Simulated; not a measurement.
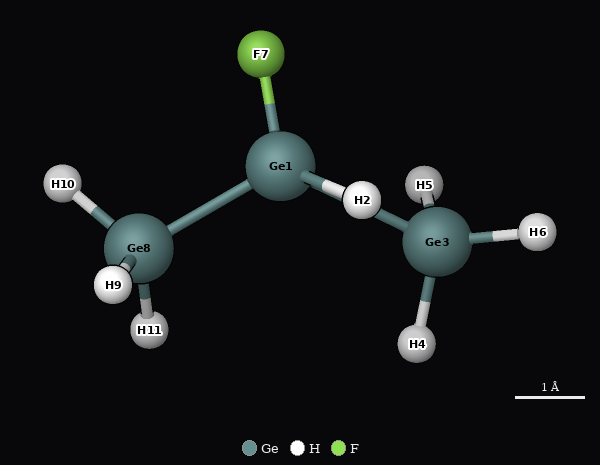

**Figure 1.** The starting structure (ball-and-stick view, seen on its broad side; atoms are numbered from 1 in the order of the input). Sticks mark near contacts. Bond lengths as drawn: F–Ge 1.68 Å, Ge–Ge 2.40 to 2.60 Å and Ge–H 1.55 to 1.75 Å.

# Ge3H7F: geometry relaxation

System: Ge3H7F.
Method: RKS PBE/def2-SVP.

The input holds or restrains some coordinates. It belongs to a series of runs on one base structure; here: pulled along the bonds that form and break, towards end A. Figures and captions count atoms from 1; the log counts them from 0 in places.

**Output**
```
The last accepted step is kept in [file] (removed where the run ends without a failure and the disk answers)
Engine: dft, x86_64-unknown-linux-gnu
Functional definition: PBE
  parameter kappa = 0.804
  parameter beta = 0.06672455060314922
  exchange = pbe_x(kappa = kappa, mu = beta*pi^2/3)
  correlation = pbe_c(beta = beta)
1607 factors; their error is unknown
mean field evaluation 1: about -172328.4303 eV, gradient 4.6e1 eV
mean field evaluation 2: about -172319.8506 eV, gradient 9.0e1 eV
mean field evaluation 4: about -172331.4182 eV, gradient 5.9e0 eV
mean field evaluation 8: about -172331.5280 eV, gradient 1.5e-1 eV
mean field evaluation 16: about -172331.4201 eV, gradient 1.8e-4 eV
mean field -172331.42007325 eV, -6333.0628772598 hartree, gradient 4.7e-5 eV, S^2 0.000000; 0 other end points of the search recorded, 0 dependent functions left out
the calculation of the forces begins
reference -172331.42011713 eV, -6333.0628788727 hartree; 56, 56 occupied and 89, 89 virtual orbitals, 1607 factors
relax step   1: F+E_penalty+E_count = -172331.42007325 eV  Δ(F+E_penalty+E_count) = +0.000e0 eV  max|allowed force component| = 2.940e0 eV/Å  E_restraint = 7.06593249 eV  max|allowed force component, restraints' pulls added| = 2.130e1 eV/Å  Δτ_max = 0.0000 Å  (28 SCF iters, accepted)
  distance H 1 - Ge 2 = 2.1247 Å
  distance Ge 0 - H 1 = 1.7500 Å
  distance Ge 0 - Ge 2 = 2.6001 Å
these checks for a lower state are left out or cut short: starts, cluster_reference, orbital_swaps, neighbouring_geometries, increment
1607 factors; their error is unknown
mean field -172332.44067609 eV, -6333.1003837226 hartree, gradient 4.9e-5 eV, S^2 0.000000; 0 other end points of the search recorded, 0 dependent functions left out
[... from here on the field's lines of each further geometry are left out, up to the last ...]
relax step   2: F+E_penalty+E_count = -172332.44067609 eV  Δ(F+E_penalty+E_count) = -1.021e0 eV  max|allowed force component| = 2.137e0 eV/Å  E_restraint = 2.06000809 eV  max|allowed force component, restraints' pulls added| = 1.134e1 eV/Å  Δτ_max = 0.1949 Å  (32 SCF iters, accepted)
relax step   3: F+E_penalty+E_count = -172333.25560669 eV  Δ(F+E_penalty+E_count) = -8.149e-1 eV  max|allowed force component| = 1.451e0 eV/Å  E_restraint = 0.18883849 eV  max|allowed force component, restraints' pulls added| = 3.567e0 eV/Å  Δτ_max = 0.1939 Å  (29 SCF iters, accepted)
relax step   4: F+E_penalty+E_count = -172333.86523639 eV  Δ(F+E_penalty+E_count) = -6.096e-1 eV  max|allowed force component| = 1.108e0 eV/Å  E_restraint = 0.00963731 eV  max|allowed force component, restraints' pulls added| = 6.740e-1 eV/Å  Δτ_max = 0.1948 Å  (28 SCF iters, accepted)
relax step   5: F+E_penalty+E_count = -172334.08612775 eV  Δ(F+E_penalty+E_count) = -2.209e-1 eV  max|allowed force component| = 9.662e-1 eV/Å  E_restraint = 0.02149990 eV  max|allowed force component, restraints' pulls added| = 2.621e-1 eV/Å  Δτ_max = 0.1968 Å  (28 SCF iters, accepted)
relax step   6: F+E_penalty+E_count = -172334.13431841 eV  Δ(F+E_penalty+E_count) = -4.819e-2 eV  max|allowed force component| = 7.682e-1 eV/Å  E_restraint = 0.01736658 eV  max|allowed force component, restraints' pulls added| = 7.651e-2 eV/Å  Δτ_max = 0.1689 Å  (27 SCF iters, accepted)
relax step   7: F+E_penalty+E_count = -172334.15447911 eV  Δ(F+E_penalty+E_count) = -2.016e-2 eV  max|allowed force component| = 6.489e-1 eV/Å  E_restraint = 0.01819436 eV  max|allowed force component, restraints' pulls added| = 2.800e-1 eV/Å  Δτ_max = 0.1760 Å  (27 SCF iters, accepted)
relax step   8: F+E_penalty+E_count = -172334.15989593 eV  Δ(F+E_penalty+E_count) = -5.417e-3 eV  max|allowed force component| = 6.551e-1 eV/Å  E_restraint = 0.01582804 eV  max|allowed force component, restraints' pulls added| = 2.502e-1 eV/Å  Δτ_max = 0.0804 Å  (24 SCF iters, accepted)
relax step   9: F+E_penalty+E_count = -172334.16339579 eV  Δ(F+E_penalty+E_count) = -3.500e-3 eV  max|allowed force component| = 6.900e-1 eV/Å  E_restraint = 0.01040818 eV  max|allowed force component, restraints' pulls added| = 1.757e-1 eV/Å  Δτ_max = 0.1422 Å  (28 SCF iters, accepted)
relax step  10: F+E_penalty+E_count = -172334.16601583 eV  Δ(F+E_penalty+E_count) = -2.620e-3 eV  max|allowed force component| = 7.132e-1 eV/Å  E_restraint = 0.00818752 eV  max|allowed force component, restraints' pulls added| = 2.303e-1 eV/Å  Δτ_max = 0.0742 Å  (25 SCF iters, accepted)
the calculation of the forces begins
reference -172334.17698448 eV, -6333.1641918790 hartree; 56, 56 occupied and 89, 89 virtual orbitals, 1607 factors
relax step  11: F+E_penalty+E_count = -172334.17693888 eV  Δ(F+E_penalty+E_count) = -1.092e-2 eV  max|allowed force component| = 6.014e-1 eV/Å  E_restraint = 0.00974703 eV  max|allowed force component, restraints' pulls added| = 3.932e-2 eV/Å  Δτ_max = 0.1090 Å  (25 SCF iters, accepted)
  distance H 1 - Ge 2 = 2.7754 Å
  distance Ge 0 - H 1 = 1.5485 Å
  distance Ge 0 - Ge 2 = 2.3988 Å
1607 factors; their error is unknown
mean field evaluation 96: about -172334.1769 eV, gradient 2.2e-3 eV
```

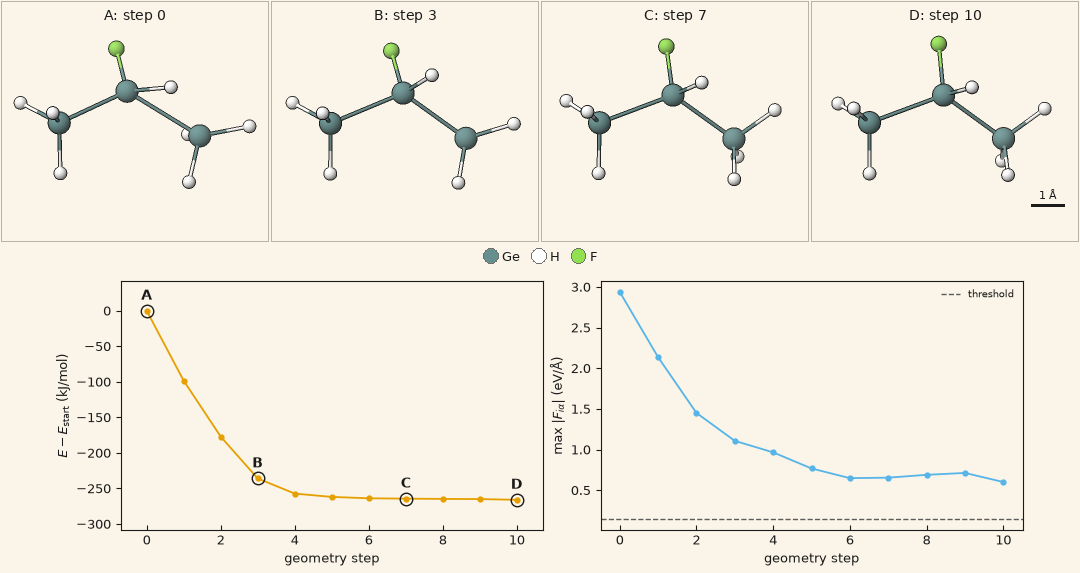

**Figure 2.** Frames of the restrained relaxation (ball-and-stick view, seen at a tilt) above the curves, on which the letters mark them (the first geometry is step 0 here and step 1 in the log).

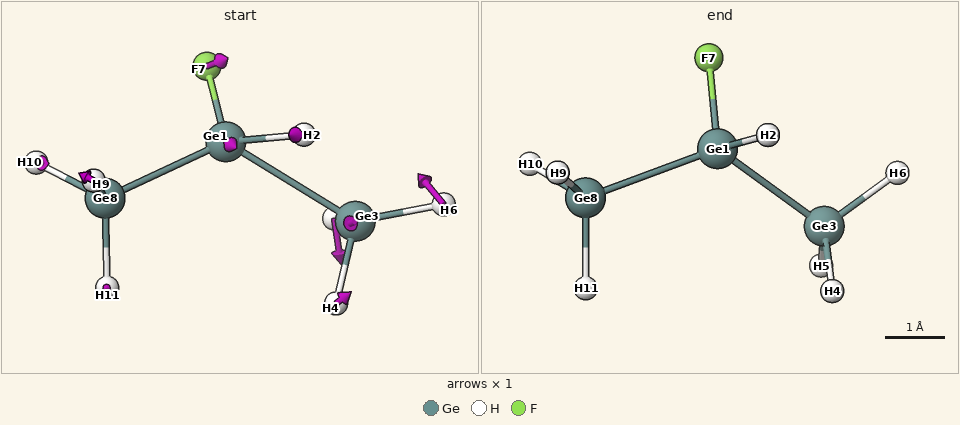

**Figure 3.** Before (left) and after (right) the restrained relaxation, at one scale (ball-and-stick view, seen at a tilt). The pink arrows give the displacements, at true length. H5 moves most after the best rigid fit: 0.86 Å. By element the largest moves are H 0.86 Å, F 0.65 Å, Ge 0.43 Å. Among the contacts that change: Ge1–H2 1.750 → 1.549 Å, Ge1–Ge3 2.600 → 2.399 Å, Ge1–F7 1.679 → 1.773 Å, Ge1–Ge8 2.398 → 2.444 Å. Among the angles that change: Ge1–Ge3–H5 80.3° → 121.4°, H2–Ge1–Ge3 54.3° → 86.5°, Ge1–Ge3–H6 136.7° → 105.7°. Over 10 geometry steps the energy falls by 266.0 kJ/mol. Largest force component: 2.9 eV/Å at the start, 0.6 eV/Å at the end. (Atoms are counted from 1 in the order of the input.)

```
mean field -172334.17693888 eV, -6333.1641902031 hartree, gradient 4.7e-5 eV, S^2 0.000000; 1 other end points of the search recorded, 0 dependent functions left out
the calculation of the forces begins
reference -172334.17698448 eV, -6333.1641918790 hartree; 56, 56 occupied and 89, 89 virtual orbitals, 1607 factors
Total energy: -172334.17698448 eV, -6333.1641918790 hartree
Atom 0 at     0.144623    -0.186910     0.322790 Å, force     0.081611    -0.034337     0.023901 eV/Å
Atom 1 at     0.347581    -0.384307     1.845203 Å, force    -0.601363    -0.128732     0.442179 eV/Å
Atom 2 at     2.523853     0.087687     0.188698 Å, force     0.522462     0.127962    -0.463660 eV/Å
Atom 3 at     3.060876    -1.260465     0.748988 Å, force     0.005653    -0.001384     0.005130 eV/Å
Atom 4 at     3.229427     0.382966    -1.161250 Å, force    -0.000011    -0.002457    -0.003828 eV/Å
Atom 5 at     2.875277     1.206181     1.204844 Å, force     0.006652     0.006050    -0.002561 eV/Å
Atom 6 at    -0.736555     1.334775     0.098103 Å, force    -0.016439     0.026322     0.002413 eV/Å
Atom 7 at    -1.121143    -1.950362    -0.800567 Å, force    -0.006178     0.018272     0.000031 eV/Å
Atom 8 at    -2.075081    -2.642218     0.205720 Å, force    -0.007635    -0.004420    -0.008160 eV/Å
Atom 9 at    -1.942738    -1.318329    -1.950567 Å, force     0.015613    -0.002535    -0.001084 eV/Å
Atom 10 at    -0.137519    -2.999220    -1.379863 Å, force    -0.000364    -0.004741     0.005639 eV/Å
Dipole moment:     0.080250    -0.380185    -0.066700 e Å
```

**Trajectory as extended XYZ (Å, eV, eV/Å), 11 frames, from step=1 to step=11**
```
11
Properties=species:S:1:pos:R:3:forces:R:3 step=1 energy=-172331.42007
Ge    0.0000    0.0000    0.0000    2.9347  -2.8628   2.9399
H     0.6512    0.0000    1.6243   -2.5244   0.1825  -0.2251
Ge    2.5246    0.0000    0.6220    0.0842   0.0170  -2.5228
H     3.0101   -1.4611    0.4430    0.0007  -0.0329   0.0287
H     2.5923    0.7367   -0.7400    1.3046   0.2718  -0.1555
H     3.4349    0.7244    1.6462   -0.6041   0.0985   0.3324
F    -0.7913    1.3709   -0.5594   -1.0721   2.6480  -0.6414
Ge   -1.1304   -1.9584   -0.7992   -0.2004  -0.3792   0.2090
H    -1.8281   -2.6730    0.3861   -0.0366  -0.1062  -0.0266
H    -2.1918   -1.5497   -1.8522    0.0889   0.1351   0.0406
H    -0.1029   -2.9200   -1.4487    0.0244   0.0280   0.0208
11
Properties=species:S:1:pos:R:3:forces:R:3 step=2 energy=-172332.44068
Ge    0.0883   -0.0045    0.0651    1.4005  -1.6100   2.1366
H     0.4620    0.0028    1.6709   -2.0820   0.1641  -0.1351
Ge    2.5952    0.0005    0.5183   -0.1529   0.0450  -0.6413
H     3.0138   -1.4684    0.4401    0.1778  -0.2764  -0.1428
H     2.6165    0.7500   -0.7616    1.4112   0.6970  -1.2408
H     3.4231    0.7235    1.6460   -0.7174  -0.0957  -0.0979
F    -0.7803    1.3659   -0.5500   -0.1881   1.0586  -0.1121
Ge   -1.1288   -1.9582   -0.7937    0.0743  -0.0049   0.1265
H    -1.8290   -2.6750    0.3861   -0.0275  -0.0714   0.0144
H    -2.1896   -1.5476   -1.8510    0.1147   0.1070   0.0796
H    -0.1026   -2.9194   -1.4481   -0.0107  -0.0132   0.0128
11
Properties=species:S:1:pos:R:3:forces:R:3 step=3 energy=-172333.25561
Ge    0.1555   -0.0285    0.1562   -0.0393  -0.5604   0.9690
H     0.2798    0.0098    1.7368   -1.4511   0.1098   0.1092
Ge    2.6124    0.0059    0.4327   -0.0898   0.0297   0.1339
H     3.0216   -1.4746    0.4283    0.2020  -0.1675  -0.2357
H     2.6974    0.7798   -0.8299    1.2218   0.5647  -1.2088
H     3.3778    0.7139    1.6296   -0.6653  -0.1481  -0.3448
F    -0.7456    1.3530   -0.5324    0.4715   0.0254   0.2977
Ge   -1.1182   -1.9511   -0.7888    0.2308   0.0993   0.1743
H    -1.8283   -2.6743    0.3845   -0.0057  -0.0470  -0.0017
H    -2.1806   -1.5419   -1.8472    0.1434   0.1360   0.1056
H    -0.1033   -2.9220   -1.4477   -0.0183  -0.0419   0.0013
11
Properties=species:S:1:pos:R:3:forces:R:3 step=4 energy=-172333.86524
Ge    0.1242   -0.0806    0.2399   -0.0695   0.2828   0.2229
H     0.1621    0.0115    1.7934   -1.1079   0.0279   0.3014
Ge    2.5360    0.0181    0.3719    0.5049   0.1192  -0.5016
H     3.0244   -1.4552    0.3828    0.1140  -0.0147  -0.1735
H     2.8727    0.7937   -0.9138    0.5769  -0.0232  -0.2335
H     3.2588    0.7084    1.5887   -0.5069  -0.0546  -0.1898
F    -0.6444    1.3736   -0.4844    0.3521  -0.3178   0.3679
Ge   -1.0950   -1.9591   -0.7714   -0.0062  -0.0693   0.0899
H    -1.8260   -2.6859    0.3873   -0.0081  -0.0721  -0.0229
H    -2.1461   -1.5168   -1.8277    0.1386   0.1202   0.1110
H    -0.0980   -2.9379   -1.4446    0.0120   0.0017   0.0284
11
Properties=species:S:1:pos:R:3:forces:R:3 step=5 energy=-172334.08613
Ge    0.0972   -0.0767    0.2460    0.0677   0.0951   0.1585
H     0.1267    0.0146    1.7877   -0.8789  -0.0161   0.4319
Ge    2.4900    0.0110    0.3102    0.9662   0.1946  -0.8028
H     3.0462   -1.4459    0.3129   -0.0248   0.0397   0.0125
H     3.0506    0.7411   -0.9610    0.0838  -0.1388   0.2094
H     3.0632    0.7277    1.5790   -0.2621  -0.0694  -0.1504
F    -0.6084    1.4270   -0.3922    0.0701  -0.1385   0.0936
Ge   -1.0838   -1.9799   -0.7385   -0.0883   0.0182   0.0037
H    -1.8362   -2.7351    0.3879   -0.0030  -0.0151  -0.0236
H    -2.0986   -1.4674   -1.7945    0.0550   0.0034   0.0516
H    -0.0784   -2.9466   -1.4153    0.0145   0.0270   0.0157
11
Properties=species:S:1:pos:R:3:forces:R:3 step=6 energy=-172334.13432
Ge    0.1196   -0.1179    0.2520    0.0988   0.0277   0.1091
H     0.1907   -0.0627    1.7947   -0.7682  -0.0548   0.4433
Ge    2.5111    0.0366    0.2605    0.6806   0.0211  -0.5966
H     3.0645   -1.4099    0.4027    0.0005  -0.0179   0.0323
H     3.1616    0.6746   -0.9939    0.0743  -0.0037  -0.0177
H     2.9496    0.8350    1.5149   -0.0625   0.0317   0.0088
F    -0.6411    1.3786   -0.3194   -0.0079   0.0335   0.0405
Ge   -1.1080   -1.9801   -0.7384    0.0233   0.0075   0.0330
H    -1.8940   -2.7437    0.3571   -0.0112  -0.0087  -0.0147
H    -2.0805   -1.3968   -1.7891   -0.0164  -0.0125  -0.0222
H    -0.1048   -2.9439   -1.4190   -0.0112  -0.0239  -0.0157
11
Properties=species:S:1:pos:R:3:forces:R:3 step=7 energy=-172334.15448
Ge    0.1389   -0.1403    0.2522    0.0486   0.1011   0.0973
H     0.2520   -0.1569    1.7984   -0.6489  -0.1037   0.3704
Ge    2.5308    0.0603    0.2124    0.6101  -0.0636  -0.3152
H     3.0756   -1.3751    0.5220   -0.0600   0.1368  -0.0094
H     3.2640    0.5988   -1.0409    0.0121   0.0053  -0.0373
H     2.8533    0.9609    1.4383    0.0313   0.0016  -0.0752
F    -0.6666    1.3812   -0.1916    0.0312  -0.0901   0.0225
Ge   -1.1194   -1.9789   -0.7478   -0.0112  -0.0079  -0.0274
H    -1.9457   -2.7403    0.3193    0.0009   0.0233   0.0151
H    -2.0643   -1.3660   -1.8061   -0.0337  -0.0045  -0.0392
H    -0.1501   -2.9739   -1.4340    0.0196   0.0019  -0.0016
11
Properties=species:S:1:pos:R:3:forces:R:3 step=8 energy=-172334.15990
Ge    0.1473   -0.1558    0.2570   -0.0268   0.1396   0.0429
H     0.2746   -0.2148    1.8008   -0.6114  -0.1196   0.3803
Ge    2.5358    0.0703    0.2046    0.6551  -0.0130  -0.3086
H     3.0703   -1.3540    0.5820   -0.0599   0.1541  -0.0133
H     3.2965    0.5542   -1.0597   -0.0437  -0.0168   0.0010
H     2.8476    1.0275    1.3936    0.0182  -0.0393  -0.0954
F    -0.6873    1.3665   -0.1320    0.0576  -0.0931   0.0251
Ge   -1.1296   -1.9716   -0.7646    0.0169  -0.0094  -0.0146
H    -1.9608   -2.7164    0.3112    0.0010   0.0076  -0.0068
H    -2.0712   -1.3658   -1.8322   -0.0019   0.0021  -0.0109
H    -0.1546   -2.9705   -1.4386   -0.0052  -0.0121   0.0003
11
Properties=species:S:1:pos:R:3:forces:R:3 step=9 energy=-172334.16340
Ge    0.1503   -0.1729    0.2680    0.0010   0.1670   0.0532
H     0.3072   -0.3228    1.8055   -0.5984  -0.1072   0.3600
Ge    2.5342    0.0858    0.1991    0.6900   0.0649  -0.3138
H     3.0551   -1.3087    0.6942   -0.0432   0.1745  -0.0448
H     3.3002    0.4697   -1.1029   -0.0798  -0.0404   0.0772
H     2.8492    1.1416    1.3088   -0.0196  -0.1181  -0.1406
F    -0.6845    1.3735   -0.0241    0.0456  -0.1731   0.0250
Ge   -1.1336   -1.9672   -0.7910   -0.0063   0.0269  -0.0083
H    -1.9863   -2.6903    0.2839   -0.0018   0.0038  -0.0258
H    -2.0565   -1.3520   -1.8721    0.0193  -0.0120   0.0078
H    -0.1666   -2.9870   -1.4472   -0.0067   0.0137   0.0100
11
Properties=species:S:1:pos:R:3:forces:R:3 step=10 energy=-172334.16602
Ge    0.1546   -0.1728    0.2820   -0.0996   0.0448   0.0517
H     0.3227   -0.3509    1.8137   -0.5921  -0.1070   0.3952
Ge    2.5375    0.0798    0.2012    0.7132   0.1838  -0.4106
H     3.0756   -1.2854    0.7437   -0.0721   0.1133  -0.0393
H     3.2855    0.4137   -1.1273   -0.0775  -0.0341   0.1104
H     2.8628    1.1793    1.2625   -0.0189  -0.1057  -0.1179
F    -0.7353    1.3466    0.0229    0.1125  -0.1051   0.0206
Ge   -1.1318   -1.9524   -0.7986    0.0100   0.0037  -0.0059
H    -2.0081   -2.6753    0.2573    0.0017   0.0088  -0.0194
H    -2.0353   -1.3361   -1.8958    0.0296  -0.0001   0.0136
H    -0.1596   -2.9766   -1.4395   -0.0069  -0.0022   0.0016
11
Properties=species:S:1:pos:R:3:forces:R:3 step=11 energy=-172334.17694
Ge    0.1446   -0.1869    0.3228    0.0816  -0.0343   0.0239
H     0.3476   -0.3843    1.8452   -0.6014  -0.1287   0.4422
Ge    2.5239    0.0877    0.1887    0.5225   0.1280  -0.4637
H     3.0609   -1.2605    0.7490    0.0057  -0.0014   0.0051
H     3.2294    0.3830   -1.1612    0.0000  -0.0025  -0.0038
H     2.8753    1.2062    1.2048    0.0067   0.0060  -0.0026
F    -0.7366    1.3348    0.0981   -0.0164   0.0263   0.0024
Ge   -1.1211   -1.9504   -0.8006   -0.0062   0.0183   0.0000
H    -2.0751   -2.6422    0.2057   -0.0076  -0.0044  -0.0082
H    -1.9427   -1.3183   -1.9506    0.0156  -0.0025  -0.0011
H    -0.1375   -2.9992   -1.3799   -0.0004  -0.0047   0.0056
```

The run was set up as follows.

**Input file**
```yaml
crystal:
  periodic: [false, false, false]
  atoms:
    - { symbol: Ge, position_ang: [0.0, 0.0, 0.0] }
    - { symbol: H, position_ang: [0.6512, 0.0, 1.6243] }
    - { symbol: Ge, position_ang: [2.5246, 0.0, 0.622] }
    - { symbol: H, position_ang: [3.0101, -1.4611, 0.443] }
    - { symbol: H, position_ang: [2.5923, 0.7367, -0.74] }
    - { symbol: H, position_ang: [3.4349, 0.7244, 1.6462] }
    - { symbol: F, position_ang: [-0.7913, 1.3709, -0.5594] }
    - { symbol: Ge, position_ang: [-1.1304, -1.9584, -0.7992] }
    - { symbol: H, position_ang: [-1.8281, -2.673, 0.3861] }
    - { symbol: H, position_ang: [-2.1918, -1.5497, -1.8522] }
    - { symbol: H, position_ang: [-0.1029, -2.92, -1.4487] }
basis:
  gaussian: { orbitals: def2-SVP }
hamiltonian:
  xc: pbe
relax:
  f_tol: 0.15
  max_steps: 25
  restrain:
    - { distance: [1, 2], at: 2.75, k: 30.0 }
    - { distance: [0, 1], at: 1.55, k: 30.0 }
    - { distance: [0, 2], at: 2.4, k: 30.0 }
```

Command:
```bash
dft run input.yaml --threads 4 --pin off --max-ram 5120MiB --backend cpu --events-out ev --progress --plain --runs-dir out
```

**Results in brief**

| quantity | value |
| --- | --- |
| outcome | converged under the restraints of the input |
| total energy | −172334.1770 eV |
| mean-field energy | −172334.1770 eV |
| largest force (length of the vector) at the end, held atoms and coordinates included | 0.757 eV/Å |
| hardware | 4 threads of Intel Xeon (Sapphire Rapids), 16 GiB of memory available, shared host |
| wall time | 13 s (CPU time 47 s) |
| peak memory | 0.25 GiB |
